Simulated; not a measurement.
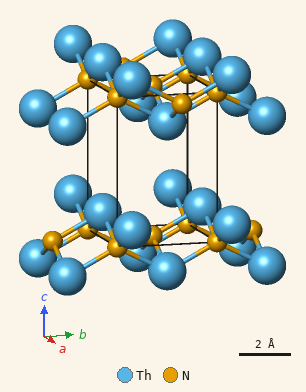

Crystalline ThN (built on the PbO type) (coarse preliminary run), before the relaxation. Style: ball-and-stick. Shown: the cell of the calculation, slightly off an axis.

Case: volume 25.252 Å^3/atom.

The calculation used DFT PBEsol, scalar-relativistic, plane waves, PAW.

The input:
```yaml
crystal:
  lattice:
    - [4.100653668, 0.0, 0.0]
    - [0.0, 4.100653668, 0.0]
    - [0.0, 0.0, 6.0069091338]
  atoms:
    - { symbol: Th, position: [0.5, 0.0, 0.1759582563] }
    - { symbol: Th, position: [0.0, 0.5, 0.8240417437] }
    - { symbol: "N", position: [0.0, 0.0, 0.0] }
    - { symbol: "N", position: [0.5, 0.5, 0.0] }
basis:
  ecutwfc: 420
  ecutrho_ratio: 4
kpoints:
  mp_grid: { grid: [4, 4, 4] }
hamiltonian:
  xc: pbesol
scf:
  occupations: { method: gaussian, width: 0.05 }
output:
  forces: true
  stress: true
  eigenvalues: true
relax:
  f_tol: 0.04
  max_steps: 40
  cell: { stress_tol: 0.4, fix: [volume] }
```

Command:
```bash
dft run input.yaml --threads 4 --pin off --max-ram 4096MiB --backend cpu --events-out ev --progress --plain --runs-dir out
```

> Predict the outcome.

The largest moves relative to the cell, 0.046 Å, are those of Th1 and Th2. Th1 goes along +c. N stays in place. The drawn cell changes at constant volume: a = b 4.101 → 4.134 Å (+0.8 %), c 6.007 → 5.911 Å (−1.6 %). Some distances before and after: Th1–Th2 3.588 → 3.641 Å, Th1–N3 2.307 → 2.335 Å. The space group stays P4/nmm (No. 129). The energy falls by 15.5 meV per atom in 2 accepted moves (4 points after the start). Largest force component: 1.1 eV/Å at the start, 0.014 eV/Å at the end. Pressure: 3.28 GPa at the start and −0.59 GPa at the end. The line search rejected the trial step at point 1 of the run. The SCF was repeated once at an unchanged geometry on a basis and grid sized afresh for the cell, which shifted the energy by 0.1 meV per atom at most.

The structure at the end:

```
Th N
1.0
     4.13375    0.00000    0.00000
     0.00000    4.13375    0.00000
     0.00000    0.00000    5.91112
Th N
2 2
Direct
  0.50000 0.00000 0.18369
  0.00000 0.50000 0.81631
  0.00000 0.00000 0.00000
  0.50000 0.50000 0.00000
```

The end point in the same view:

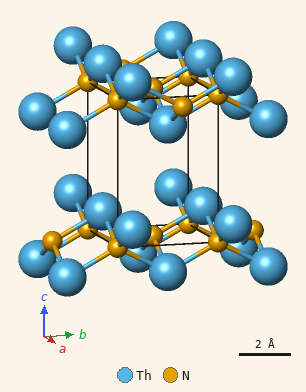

Limits of the set-up: the k-point mesh is coarse for a cell with partly filled bands.

Run time: a run of the PBEsol fixed-volume relaxation behind this (4 atoms in its input) took 5.6 s of wall time on 4 threads of Arm Neoverse V1. The host was shared with other jobs. The program was a development build.
